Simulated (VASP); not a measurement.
# Tc: surface energy and work function by face

How do surface energy, work function and relaxation of Tc depend on the face?

Program: VASP 6.6.1. Level of theory: PBE; plane waves and PAW (Tc). Results are calculated unless marked as measured.

## Step 1: Starting point

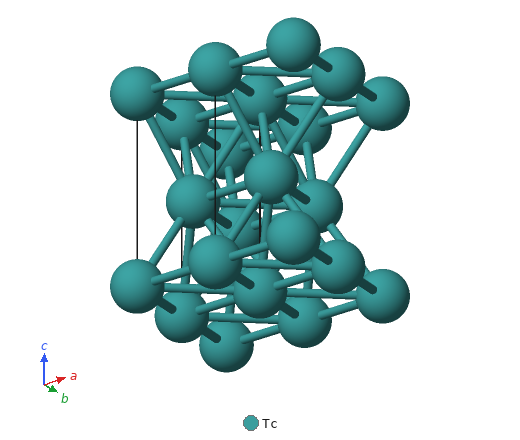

The starting structure, seen from a free direction (technetium teal). 2×2×1 cells are drawn. Some periodic images of atoms are drawn too.

## Step 2: The bulk reference, job relaxation, k-mesh 16×16×9

The bulk crystal is relaxed first, so that the slabs are cut at this functional's lattice.

The input, INCAR:

```
SYSTEM = Tc
PREC = Accurate
ENCUT = 420
EDIFF = 1E-06
NELM = 120
ISMEAR = 1
SIGMA = 0.15
LREAL = .FALSE.
ALGO = Normal
GGA = PE
NBANDS = 13
LASPH = .TRUE.
LORBIT = 11
LWAVE = .FALSE.
LCHARG = .FALSE.
KPAR = 4
IBRION = 2
NSW = 30
ISIF = 3
EDIFFG = -0.01
POTIM = 0.4
```

The input, POSCAR:

```
Tc
1.0
    2.7400000000      0.0000000000      0.0000000000
   -1.3700000000      2.3729096064      0.0000000000
    0.0000000000      0.0000000000      4.3949600000
Tc
2
Direct
    0.0000000000      0.0000000000      0.0000000000
    0.3333333333      0.6666666667      0.5000000000
```

The input, KPOINTS:

```
Automatic mesh
0
Gamma
16 16 9
0 0 0
```

The projector-augmented-wave data sets are Tc (PBE family, release 64).

The run is started by

```console
$ mpirun -np 4 vasp_std
```

The program printed:

```text
[banner, memory and clock lines left out]
running    4 mpi-ranks, on    1 nodes
 distrk:  each k-point on    1 cores,    4 groups
 distr:  one band on    1 cores,    1 groups

 POSCAR found type information on POSCAR Tc
 POSCAR found :  1 types and       2 ions
 LDA part: xc-table for (Slater+PW92), standard interpolation
 POSCAR, INCAR and KPOINTS ok, starting setup
 FFT: planning ... GRIDC
 FFT: planning ... GRID_SOFT
 FFT: planning ... GRID
 WAVECAR not read
 entering main loop
       N       E                     dE             d eps       ncg     rms          rms(c)
DAV:   1     0.391088129314E+02    0.39109E+02   -0.54120E+03  3900   0.782E+02
DAV:   2    -0.208306661935E+02   -0.59939E+02   -0.54451E+02  4626   0.173E+02
DAV:   3    -0.221812353560E+02   -0.13506E+01   -0.13305E+01  4660   0.266E+01
DAV:   4    -0.221917136593E+02   -0.10478E-01   -0.10478E-01  4755   0.257E+00
DAV:   5    -0.221918999487E+02   -0.18629E-03   -0.18629E-03  4835   0.340E-01    0.230E+01
DAV:   6    -0.210116114539E+02    0.11803E+01   -0.15472E+00  4440   0.104E+01    0.786E+00
DAV:   7    -0.207585449885E+02    0.25307E+00   -0.52230E-01  4850   0.590E+00    0.334E-01
DAV:   8    -0.207454632466E+02    0.13082E-01   -0.66212E-03  4500   0.544E-01    0.142E-01
DAV:   9    -0.207433885940E+02    0.20747E-02   -0.10833E-03  4720   0.205E-01    0.354E-02
DAV:  10    -0.207433983057E+02   -0.97117E-05   -0.77584E-05  4859   0.724E-02    0.260E-02
DAV:  11    -0.207433872140E+02    0.11092E-04   -0.25504E-06  4333   0.141E-02    0.314E-03
DAV:  12    -0.207433854522E+02    0.17619E-05   -0.13298E-07  2830   0.275E-03    0.794E-04
DAV:  13    -0.207433856062E+02   -0.15409E-06   -0.13627E-08  2550   0.921E-04
   1 F= -.20743386E+02 E0= -.20743011E+02  d E =-.207434E+02
 curvature:   0.00 expect dE= 0.000E+00 dE for cont linesearch  0.000E+00
 trial: gam= 0.00000 g(F)=  0.845E-48 g(S)=  0.963E-03 ort = 0.000E+00 (trialstep = 0.100E+01)
 search vector abs. value=  0.963E-03
 bond charge predicted
       N       E                     dE             d eps       ncg     rms          rms(c)
DAV:   1    -0.207451193851E+02   -0.17339E-02   -0.77012E-02  4125   0.227E+00    0.459E-01
DAV:   2    -0.207436186938E+02    0.15007E-02   -0.19337E-03  4455   0.369E-01    0.121E-01
DAV:   3    -0.207433740291E+02    0.24466E-03   -0.46528E-04  4560   0.165E-01    0.329E-02
DAV:   4    -0.207433691871E+02    0.48420E-05   -0.23275E-05  4510   0.305E-02    0.478E-03
DAV:   5    -0.207433694830E+02   -0.29590E-06   -0.10662E-06  3227   0.789E-03
   2 F= -.20743369E+02 E0= -.20743032E+02  d E =0.161233E-04
[...]
3 F= -.20743617E+02 E0= -.20743262E+02  d E =-.231437E-03
[...]
4 F= -.20743675E+02 E0= -.20743333E+02  d E =-.583965E-04
 trial-energy change:   -0.000058  1 .order   -0.000054   -0.000215    0.000107
 step:   0.6149(harm=  0.5985)  dis= 0.00000  next Energy=   -20.743692 (dE=-0.752E-04)
 bond charge predicted
       N       E                     dE             d eps       ncg     rms          rms(c)
DAV:   1    -0.207437209255E+02   -0.45658E-04   -0.17621E-03  4105   0.315E-01    0.452E-02
DAV:   2    -0.207436979627E+02    0.22963E-04   -0.22446E-05  4630   0.381E-02    0.149E-02
DAV:   3    -0.207436926225E+02    0.53402E-05   -0.70316E-06  4415   0.194E-02    0.318E-03
DAV:   4    -0.207436923427E+02    0.27977E-06   -0.27110E-07  2080   0.397E-03
   5 F= -.20743692E+02 E0= -.20743346E+02  d E =-.752991E-04
 curvature:  -0.36 expect dE=-0.877E-06 dE for cont linesearch -0.906E-07
 trial: gam= 0.00000 g(F)=  0.391E-47 g(S)=  0.243E-05 ort =-0.853E-05 (trialstep = 0.841E+00)
 search vector abs. value=  0.243E-05
 reached required accuracy - stopping structural energy minimisation
```

Run time: 52 s. Hardware: 4 MPI ranks of AMD EPYC 7R43, shared host; peak memory 0.5 GiB.

Lines that name or quote the potential files are left out of all logs, and their timing lines are given in words.

OUTCAR, selected parts (step 2):

```text
ion  position               nearest neighbor table
   1  0.000  0.000  0.000-   2 2.71   2 2.71   2 2.71   2 2.71   2 2.71   2 2.71
   2  0.333  0.667  0.500-   1 2.71   1 2.71   1 2.71   1 2.71   1 2.71   1 2.71

  LATTYP: Found a hexagonal cell.
 ALAT       =     2.7400000000
 C/A-ratio  =     1.6040000000

 Subroutine GETGRP returns: Found 24 space group operations
 (whereof 12 operations were pure point group operations)

The static configuration has the point symmetry D_3h.
 The point group associated with its full space group is D_6h.

 Found    150 irreducible k-points:

   k-points           NKPTS =    150   k-points in BZ     NKDIM =    150   number of bands    NBANDS=     13

   dimension x,y,z NGX =    18 NGY =   18 NGZ =   30
   dimension x,y,z NGXF=    36 NGYF=   36 NGZF=   60

   ENCUT  =  420.0 eV  30.87 Ry    5.56 a.u.   4.58  4.58  7.34*2*pi/ulx,y,z

   NELECT =      14.0000    total number of electrons

 k-points in reciprocal lattice and weights: Automatic mesh
   0.00000000  0.00000000  0.00000000       0.000
   0.06250000  0.00000000  0.00000000       0.003
   0.12500000  0.00000000  0.00000000       0.003
   0.18750000  0.00000000  0.00000000       0.003
   0.25000000  0.00000000  0.00000000       0.003
   0.31250000  0.00000000  0.00000000       0.003
   0.37500000  0.00000000  0.00000000       0.003
   0.43750000  0.00000000  0.00000000       0.003
   0.50000000  0.00000000  0.00000000       0.001
[...]
0.37500000  0.25000000  0.44444444       0.005
   0.31250000  0.31250000  0.44444444       0.005

 average (electrostatic) potential at core
       1 -64.6671       2 -64.6671

 E-fermi :  13.1296

 k-point     1 :       0.0000    0.0000    0.0000
  band No.  band energies     occupation
    ...
      5      11.6928      2.00000
      6      12.3105      2.00000
      7      12.3105      2.00000
      8      12.9823      2.04632
      9      12.9823      2.04631
     10      14.8480     -0.00000
     11      15.6620     -0.00000
     12      15.6620     -0.00000
     13      24.2488      0.00000

 k-point     2 :       0.0625    0.0000    0.0000
  band No.  band energies     occupation
    ...
      5      11.9762      2.00000
      6      12.2332      2.00000
      7      12.4271      2.00000
      8      12.8059      2.00928
      9      12.8817      2.04132
     10      13.9667     -0.00000
     11      15.7266     -0.00000
     12      16.7500      0.00000
     13      24.2293      0.00000

 k-point     3 :       0.1250    0.0000    0.0000
  band No.  band energies     occupation
    ...
      5      12.0800      2.00000
      6      12.1116      2.00000
      7      12.3846      2.00000
      8      12.6229      2.00002
      9      12.7692      2.00354
     10      13.2679     -0.03002
     11      15.8824     -0.00000
     12      18.2472      0.00000
     13      24.1516      0.00000

  Total        0.0067321      0.0067321      0.0059514      0.0000000      0.0000000      0.0000000
  in kB        0.3769090      0.3769090      0.3331988      0.0000000      0.0000000      0.0000000
  external PRESSURE =       0.3623389 kB  Pullay stress =       0.0000000 kB

  energy-cutoff  :      420.00
  volume of cell :       28.62
      direct lattice vectors                 reciprocal lattice vectors
     2.744611293  0.000000000  0.000000000     0.364350319  0.210357755 -0.000000000
    -1.372305647  2.376903103  0.000000000     0.000000000  0.420715509 -0.000000000
    -0.000000000  0.000000000  4.386668398     0.000000000  0.000000000  0.227963436

 POSITION                                       TOTAL-FORCE (eV/Angst)
 -----------------------------------------------------------------------------------
      0.00000      0.00000      0.00000         0.000000     -0.000000      0.000000
     -0.00000      1.58460      2.19333        -0.000000      0.000000      0.000000
 -----------------------------------------------------------------------------------
    total drift:                                0.000000     -0.000000     -0.000000

  FREE ENERGIE OF THE ION-ELECTRON SYSTEM (eV)
  ---------------------------------------------------
  free  energy   TOTEN  =       -20.7436923427 eV

  energy  without entropy=      -20.7426525963  energy(sigma->0) =      -20.74334576

 reached required accuracy - stopping structural energy minimisation

 total charge
# of ion       s       p       d       tot
------------------------------------------
    1        0.583   0.716   5.443   6.742
    2        0.583   0.716   5.443   6.742
--------------------------------------------------
tot          1.166   1.432  10.886  13.484

[... 3 further parts left out ...]
```

CONTCAR:

```
Tc
   1.00000000000000
     2.7446112930833624    0.0000000000000000    0.0000000000000000
    -1.3723056465416812    2.3769031033546422    0.0000000000000000
    -0.0000000000000000    0.0000000000000000    4.3866683979247059
  Tc
     2
Direct
     0.0000000000000000    0.0000000000000000    0.0000000000000000
     0.3333333332999970    0.6666666667000030    0.5000000000000000
```

The data set Tc keeps the semicore shell frozen, which is cheaper and a little less accurate. The run keeps the 24 symmetry operations of its start, so it cannot find a distortion of lower symmetry.

Step by step:

| step | energy less that of the first step (eV) | largest force (eV/Å) | pressure (GPa) | volume (Å³) |
| --- | --- | --- | --- | --- |
| 1 | 0.0000 | 0.0000 | 0.48 | 28.58 |
| 2 | 0.0000 | 0.0000 | -1.03 | 28.72 |
| 3 | -0.0002 | 0.0000 | -0.25 | 28.64 |
| 4 | -0.0003 | 0.0000 | 0.16 | 28.60 |
| 5 | -0.0003 | 0.0000 | 0.04 | 28.62 |

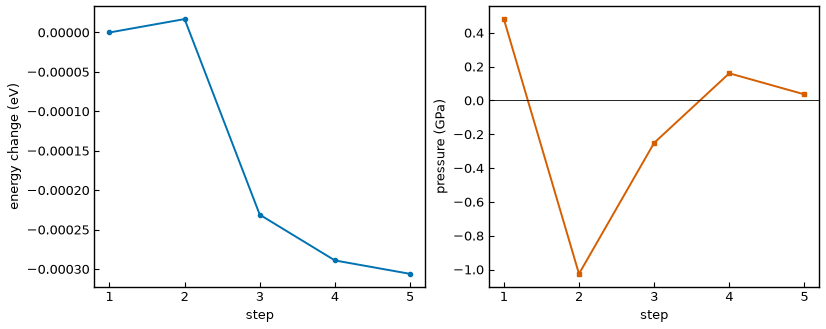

Energy and pressure along the relaxation.

| conventional cell, symmetrised | before | after | change |
| --- | --- | --- | --- |
| a (Å) | 2.740 | 2.745 | +0.2 % |
| b (Å) | 2.740 | 2.745 | +0.2 % |
| c (Å) | 4.395 | 4.387 | -0.2 % |
| volume (Å³/atom) | 14.29 | 14.31 | +0.1 % |

Final coordinates:

```
Tc
1.0
     2.74461    0.00000    0.00000
    -1.37231    2.37690    0.00000
     0.00000    0.00000    4.38667
Tc
2
Direct
  0.00000 0.00000 0.00000
  0.33333 0.66667 0.50000
```

This step gave:

* electronic cycles: 31
* electrons: 14
* free energy (TOTEN): -20.74 eV
* energy at zero smearing: -20.74 eV
* Fermi energy: 13.13 eV
* metallic: yes

The run ended after 5 ionic steps, 0.000 eV below its first step, once forces and stress met EDIFFG = -0.01.

Energy at zero smearing: -20.74335 eV.

## Step 3: The bulk reference, job self-consistent run, k-mesh 19×19×11

The input, INCAR:

```
SYSTEM = Tc
PREC = Normal
ENCUT = 320
EDIFF = 1E-06
NELM = 120
ISMEAR = 1
SIGMA = 0.15
LREAL = .FALSE.
ALGO = Fast
GGA = PE
NBANDS = 13
LASPH = .TRUE.
LORBIT = 11
LWAVE = .FALSE.
LCHARG = .FALSE.
KPAR = 4
```

The input, POSCAR:

```
Tc
1.0
    2.7446112931      0.0000000000      0.0000000000
   -1.3723056465      2.3769031034      0.0000000000
    0.0000000000      0.0000000000      4.3866683979
Tc
2
Direct
    0.0000000000      0.0000000000      0.0000000000
    0.3333333333      0.6666666667      0.5000000000
```

The input, KPOINTS:

```
Automatic mesh
0
Gamma
19 19 11
0 0 0
```

The run is started by

```console
$ mpirun -np 4 vasp_std
```

The program printed:

```text
[... set-up lines as in an earlier step ...]
 entering main loop
       N       E                     dE             d eps       ncg     rms          rms(c)
DAV:   1     0.271256497444E+02    0.27126E+02   -0.46113E+03  6434   0.615E+02
DAV:   2    -0.211643827341E+02   -0.48290E+02   -0.43678E+02  7256   0.149E+02
DAV:   3    -0.221778647007E+02   -0.10135E+01   -0.10040E+01  7515   0.224E+01
DAV:   4    -0.221859407597E+02   -0.80761E-02   -0.80755E-02  7650   0.219E+00
DAV:   5    -0.221860866733E+02   -0.14591E-03   -0.14591E-03  7775   0.289E-01    0.229E+01
RMM:   6    -0.210079763224E+02    0.11781E+01   -0.14559E+00  6265   0.943E+00    0.815E+00
RMM:   7    -0.207612406226E+02    0.24674E+00   -0.71604E-01  6407   0.617E+00    0.596E-01
RMM:   8    -0.207514519474E+02    0.97887E-02   -0.31361E-02  6590   0.124E+00    0.245E-01
RMM:   9    -0.207498738318E+02    0.15781E-02   -0.59493E-03  6652   0.455E-01    0.937E-02
RMM:  10    -0.207498739136E+02   -0.81776E-07   -0.77220E-04  6763   0.216E-01    0.188E-02
RMM:  11    -0.207498855235E+02   -0.11610E-04   -0.15250E-04  6952   0.792E-02    0.559E-03
RMM:  12    -0.207498849321E+02    0.59145E-06   -0.20125E-05  6738   0.315E-02    0.311E-03
RMM:  13    -0.207498858434E+02   -0.91129E-06   -0.49197E-06  5674   0.129E-02
   1 F= -.20749886E+02 E0= -.20750181E+02  d E =0.884413E-03
```

The job ended after 15 s (4 MPI ranks; peak memory 0.39 GiB).

Parts of OUTCAR (step 3):

```text
  LATTYP: Found a hexagonal cell.
 ALAT       =     2.7446112931
 C/A-ratio  =     1.5982840298

 Found    240 irreducible k-points:

   k-points           NKPTS =    240   k-points in BZ     NKDIM =    240   number of bands    NBANDS=     13

   dimension x,y,z NGX =    12 NGY =   12 NGZ =   20
   dimension x,y,z NGXF=    24 NGYF=   24 NGZF=   40

   ENCUT  =  320.0 eV  23.52 Ry    4.85 a.u.   4.00  4.00  6.40*2*pi/ulx,y,z

   NELECT =      14.0000    total number of electrons

 E-fermi :  13.1205

 k-point     1 :       0.0000    0.0000    0.0000
  band No.  band energies     occupation
    ...
      5      11.6956      2.00000
      6      12.3148      2.00000
      7      12.3148      2.00000
      8      12.9857      2.02226
      9      12.9858      2.02225
     10      14.8463     -0.00000
     11      15.6651     -0.00000
     12      15.6651     -0.00000
     13      24.2484      0.00000

 k-point     2 :       0.0526    0.0000    0.0000
  band No.  band energies     occupation
    ...
      5      11.9292      2.00000
      6      12.2583      2.00000
      7      12.3979      2.00000
      8      12.8650      2.03680
      9      12.9135      2.06495
     10      14.1256     -0.00000
     11      15.7117     -0.00000
     12      16.5277      0.00000
     13      24.2351      0.00000

  Total       -0.1424188     -0.1424188     -0.1083422     -0.0000000      0.0000000     -0.0000000
  in kB       -7.9735314     -7.9735314     -6.0656998     -0.0000000      0.0000000     -0.0000000
  external PRESSURE =      -7.3375875 kB  Pullay stress =       0.0000000 kB

  energy-cutoff  :      320.00
  volume of cell :       28.62
      direct lattice vectors                 reciprocal lattice vectors
     2.744611293  0.000000000  0.000000000     0.364350319  0.210357755  0.000000000
    -1.372305647  2.376903103  0.000000000     0.000000000  0.420715509  0.000000000
     0.000000000  0.000000000  4.386668398     0.000000000  0.000000000  0.227963436

 POSITION                                       TOTAL-FORCE (eV/Angst)
 -----------------------------------------------------------------------------------
      0.00000      0.00000      0.00000        -0.000000      0.000000      0.000000
     -0.00000      1.58460      2.19333         0.000000     -0.000000      0.000000
 -----------------------------------------------------------------------------------
    total drift:                                0.000000     -0.000000     -0.000000

  FREE ENERGIE OF THE ION-ELECTRON SYSTEM (eV)
  ---------------------------------------------------
  free  energy   TOTEN  =       -20.7498858434 eV

  energy  without entropy=      -20.7507702563  energy(sigma->0) =      -20.75018065

 total charge
# of ion       s       p       d       tot
------------------------------------------
    1        0.583   0.716   5.440   6.738
    2        0.583   0.716   5.440   6.738
--------------------------------------------------
tot          1.165   1.431  10.880  13.477

[... 3 parts as in an earlier step ...]

[... 6 further parts left out ...]
```

This step gave:

| Item | Value |
| --- | --- |
| electronic cycles | 13 |
| free energy (TOTEN) | -20.75 eV |
| energy at zero smearing | -20.75 eV |
| Fermi energy | 13.12 eV |

Energy at zero smearing: -20.75018 eV.

The run ends at a pressure of -0.73 GPa.

(Part 1 of 5 ends here.)

[Lines on the potential files, build, host, timing and source positions are cut from VASP's logs without a mark.]

[Logs are printed without paths, hosts, clocks, repeated set-up lines and the standing remarks that a program may print on its own settings, such as how far it seeks lower states.]

[Hosts, paths, dates, database ids (printed as entryN), source tags and the programs' standing remarks are cut or masked in the printed files.]

[Runs that stopped without an error message from VASP are left out.]

[In band tables of VASP the shares of atoms and orbitals are scaled to a sum of 1 inside the atoms' spheres.]
